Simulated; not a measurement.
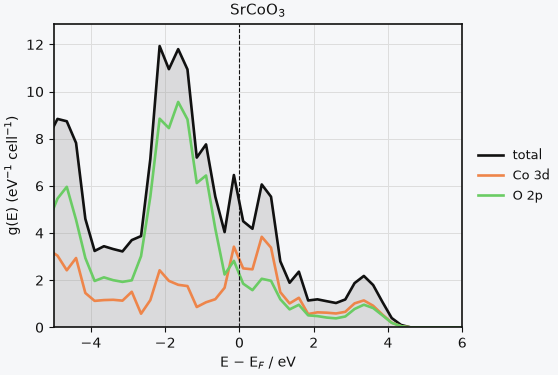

Density of states. Energies are counted from the Fermi level. The partial curves are projected on Löwdin-orthogonalised atomic shells.

Calculation on SrCoO₃, space group Pm-3m, 10 atoms in the cell, a structure borrowed from another compound.

Level of theory: DFT with r2SCAN, PAW plane waves, spin-polarised, 5×5×3 k mesh, 500 eV cutoff, Fermi-Dirac smearing of 0.048 eV.

What is the density of states at the Fermi level?

Answer. It is a metal. The density of states at the Fermi level is about 5.5 per eV and cell (mean within 0.25 eV), or 0.55 per atom.

What carries the states at the Fermi level?

Answer. By projected weight, the states within 0.3 eV of the Fermi level are Co 3d (55 %) and O 2p (45 %).

This magnetic state lies 28 meV an atom above the lowest one found. The structure was built from a prototype or by substitution, so it need not be a known phase.

The run behind this (10 atoms in its input) needed 5.3 min of wall time on 2 threads (processor not recorded). The program was a development build.
